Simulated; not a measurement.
**C2H5NO (N-methylformamide) at MP2/cc-pVDZ**

What is the electronic atomisation energy of C2H5NO (N-methylformamide) at MP2/cc-pVDZ? 

Program for the calculation: unnamed code.

55 further runs of the same task are left out: 55 set aside as unsound or not needed.

## (1) Starting point

The species is C2H5NO (9 atoms), meant as a singlet with charge 0. SMILES: `CNC=O`. The shape is that of a PBE0-D4/def2-TZVP optimisation. This is one conformer, not always the lowest.

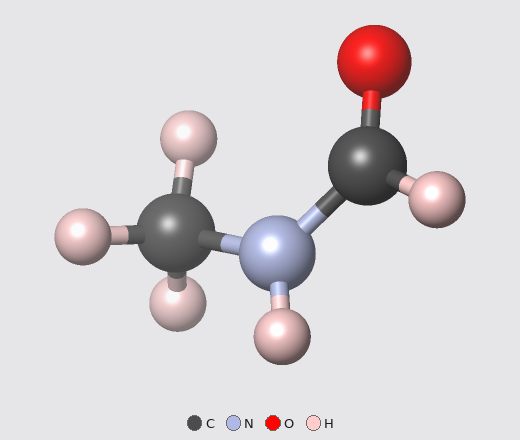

The structure, seen from a chosen angle (carbon dark grey, nitrogen light blue, oxygen red, hydrogen pink).

## (2) A single-point energy at MP2/cc-pVDZ

molecule.yaml reads:

```yaml
crystal:
  periodic: [false, false, false]
  atoms:
    - {symbol: C, position_ang: [-0.320000, 0.595900, -0.882400]}
    - {symbol: N, position_ang: [-0.338700, -0.404500, 0.154300]}
    - {symbol: C, position_ang: [0.657300, -0.546900, 1.055200]}
    - {symbol: O, position_ang: [1.660900, 0.125800, 1.103700]}
    - {symbol: H, position_ang: [-0.361800, 0.139400, -1.874400]}
    - {symbol: H, position_ang: [-1.155500, 1.292800, -0.777800]}
    - {symbol: H, position_ang: [0.613100, 1.148900, -0.787900]}
    - {symbol: H, position_ang: [-1.123200, -1.028900, 0.223800]}
    - {symbol: H, position_ang: [0.456500, -1.368700, 1.768300]}
basis:
  gaussian:
    orbitals: cc-pVDZ
accuracy: high
correlation:
  method: mp2
  frozen_orbitals: {C: 1, H: 0, "N": 1, O: 1}
```

Launch:

```bash
$ dft run molecule.yaml --threads 1 --pin off --max-ram 3480MiB --events-out events.jsonl --progress --plain --runs-dir runs
```

The program printed:

```text
Warning: RAYON_NUM_THREADS=1 ignored (pool sized by the plan → 1); use --threads N
Functional definition: HF
  name "HF"
  exchange = exact_x
  correlation = 0
1935 factors; integrals over basis functions are off by at most 3.5e-9 eV
mean field evaluation 1: about -5656.2125 eV, gradient 3.8e1 eV
mean field evaluation 2: about -5656.2158 eV, gradient 3.8e1 eV
mean field evaluation 4: about -5659.3553 eV, gradient 4.2e0 eV
mean field evaluation 8: about -5659.4168 eV, gradient 4.2e-1 eV
mean field -5659.41864714 eV, -207.9797991908 hartree, gradient 1.8e-8 eV, S^2 0.000000; 0 other end points of the search recorded, 0 dependent functions left out
4 core orbitals not correlated: weight in the atoms' cores, before any rotation towards them, 1.000 or more for the frozen orbitals, at most 0.000 for the correlated occupied ones
reference -5659.41864714 eV, -207.9797991908 hartree; 12, 12 occupied and 65, 65 virtual orbitals, 1935 factors
second order -16.96682952 eV of doubles, -0.00000000 eV of singles
Total energy: -5676.38547666 eV, -208.6033186751 hartree
```

Wall time 2.3 s (1 thread of Arm Neoverse V2, shared host); peak memory 0.2 GiB.

## (3) The C atom, same level

job.yaml reads:

```yaml
crystal:
  periodic: [false, false, false]
  atoms:
    - {symbol: C, position_ang: [0.000000, 0.000000, 0.000000]}
basis:
  gaussian: {orbitals: cc-pVDZ}
magnetization: {spin_polarized: true, initial_magnetization: 2}
correlation: {method: mp2, frozen_orbitals: {C: 1}}
accuracy: high
```

Run the same way, it converges to -37.73831 Eh (log not shown).

## (4) The H atom: a single-point energy at UHF/cc-pVDZ

input.yaml reads:

```yaml
crystal:
  periodic: [false, false, false]
  atoms:
    - {symbol: H, position_ang: [0.000000, 0.000000, 0.000000]}
basis:
  gaussian: {orbitals: cc-pVDZ}
magnetization: {spin_polarized: true, initial_magnetization: 1}
hamiltonian: {xc: hf}
accuracy: high
```

Launch:

```bash
$ dft run input.yaml --threads 1 --pin off --max-ram 3480MiB --events-out events.jsonl --progress --plain --runs-dir runs
```

The program printed:

```text
Warning: RAYON_NUM_THREADS=1 ignored (pool sized by the plan → 1); use --threads N
Functional definition: HF
  name "HF"
  exchange = exact_x
  correlation = 0
15 factors; integrals over basis functions are off by at most 4.6e-8 eV
mean field evaluation 1: about -13.5522 eV, gradient 1.6e0 eV
mean field evaluation 2: about -13.5522 eV, gradient 1.6e0 eV
mean field evaluation 4: about -13.5861 eV, gradient 1.4e-4 eV
mean field evaluation 8: about -13.5861 eV, gradient 4.9e-14 eV
mean field -13.58605748 eV, -0.4992784034 hartree, gradient 1.6e-10 eV, S^2 0.750000; 0 other end points of the search recorded, 0 dependent functions left out
reference -13.58605748 eV, -0.4992784034 hartree; 1, 0 occupied and 4, 5 virtual orbitals, 15 factors
Total energy: -13.58605748 eV, -0.4992784034 hartree
```

It took 0.04 s on 1 thread of Arm Neoverse V2, shared host.

## (5) The N atom, same level

in.yaml reads:

```yaml
basis:
  gaussian:
    orbitals: cc-pVDZ
crystal:
  periodic: [false, false, false]
  atoms:
    - {symbol: "N", position_ang: [0.000000, 0.000000, 0.000000]}
magnetization:
  spin_polarized: true
  initial_magnetization: 3
correlation:
  method: mp2
  frozen_orbitals: {"N": 1}
accuracy: high
```

Run the same way, it converges to -54.46186 Eh (log not shown).

## (6) The O atom at the same level

molecule.yaml reads:

```yaml
crystal:
  periodic: [false, false, false]
  atoms:
    - {symbol: O, position_ang: [0.000000, 0.000000, 0.000000]}
basis:
  gaussian:
    orbitals: cc-pVDZ
magnetization:
  spin_polarized: true
  initial_magnetization: 2
correlation:
  method: mp2
  frozen_orbitals: {O: 1}
accuracy: high
```

Run the same way, it converges to -74.89413 Eh (log not shown).

## (7) What came out

At MP2/cc-pVDZ, 4 core orbitals frozen:

| quantity | value |
| --- | --- |
| molecule: total energy | -208.60332 Eh |
| molecule: correlation energy (4 core orbitals frozen) | -623.5 mEh |
| C atom: total energy | -37.73831 Eh |
| C atom: correlation energy (1 core orbital frozen) | -51.8 mEh |
| C atom: ⟨S²⟩ of the reference determinant | 2.006 |
| H atom: total energy | -0.49928 Eh |
| H atom: ⟨S²⟩ | 0.750 |
| N atom: total energy | -54.46186 Eh |
| N atom: correlation energy (1 core orbital frozen) | -70.7 mEh |
| N atom: ⟨S²⟩ of the reference determinant | 3.754 |
| O atom: total energy | -74.89413 Eh |
| O atom: correlation energy (1 core orbital frozen) | -102.0 mEh |
| O atom: ⟨S²⟩ of the reference determinant | 2.004 |
| electronic atomisation energy | 34.676 eV |

What this shows: Taking the molecule apart into free atoms costs 34.68 eV (3346 kJ/mol), before zero-point energy and without spin-orbit coupling.
